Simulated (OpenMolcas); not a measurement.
C2H3AlO (SMILES C#[C][AlH][OH]): methods side by side

C2H3AlO: 7 atoms, total charge 0, spin state singlet. As SMILES, `C#[C][AlH][OH]`. The shape comes from GFN2-xTB, which is rough for such elements, and wasn't checked as a minimum. This is one conformer, not always the lowest.

```tsv
atom	x (Å)	y (Å)	z (Å)
C	-2.0139	-1.0989	-0.2214
C	-1.0120	-0.4506	-0.0175
Al	0.5557	0.6351	0.3715
O	2.0126	0.4657	-0.3611
H	-2.8823	-1.6703	-0.4042
H	0.4826	1.7419	1.4135
H	2.8573	0.3770	-0.7808
```

Each level gives the dipole moment (D). The values are calculated.

```json
{"level": "HF/6-311+G**", "kind": "Hartree–Fock", "program": "OpenMolcas", "value (D)": "0.99", "CPU time": "15 s"}
{"level": "SVWN5/6-311+G**", "kind": "LDA", "program": "OpenMolcas", "value (D)": "1.03", "CPU time": "32 s"}
{"level": "BLYP/6-311+G**", "kind": "GGA", "program": "OpenMolcas", "value (D)": "1.03", "CPU time": "41 s"}
{"level": "revPBE/6-311+G**", "kind": "GGA", "program": "OpenMolcas", "value (D)": "1.03", "CPU time": "38 s"}
{"level": "M06-L/6-311+G**", "kind": "meta-GGA", "program": "OpenMolcas", "value (D)": "0.99", "CPU time": "51 s"}
{"level": "r2SCAN/6-311+G**", "kind": "meta-GGA", "program": "OpenMolcas", "value (D)": "1.05", "CPU time": "49 s"}
{"level": "B3LYP/6-311+G**", "kind": "global hybrid", "program": "OpenMolcas", "value (D)": "1.00", "CPU time": "37 s"}
{"level": "PBE0/6-311+G**", "kind": "global hybrid", "program": "OpenMolcas", "value (D)": "0.99", "CPU time": "38 s"}
```

The values span 0.99 to 1.05 D. Magnitudes only: a small dipole may point the other way at some levels. Times are those of the runs behind each value, whatever else they computed, on shared processors: orders of magnitude only.

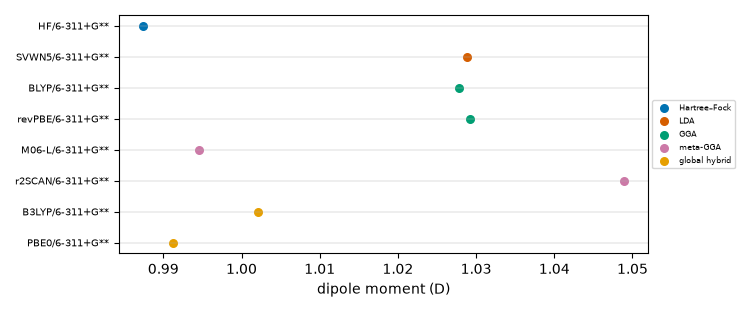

The values of the table, level by level.

Hardware for the timed runs behind this: one thread of Arm Neoverse V2. The hosts were shared with other jobs.
